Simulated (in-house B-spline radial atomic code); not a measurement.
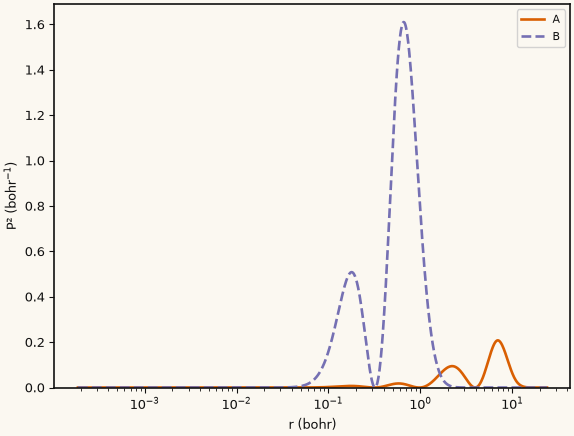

The bohrium ion Bh³⁺; electrons: [Rn] 5f13 6d4 7f1 (high spin). Level of theory: non-relativistic r2SCAN, spin-polarised, spherical fractional occupations, point nucleus, basis-set limit. Computed with an in-house B-spline radial code.

The plot shows the radial probability densities P² of 7f up and 5f up.

Which curve belongs to which orbital?

A is 7f up; B is 5f up. 5f up: outer maximum at 0.660 bohr, ⟨r⟩ = 0.775 bohr, 1 node, eigenvalue −96.3 eV; 7f up: outer maximum at 7.00 bohr, ⟨r⟩ = 6.84 bohr, 3 nodes, eigenvalue −8.57 eV.

Cost: the run behind this took 0.54 s of wall time on one thread (processor not recorded).
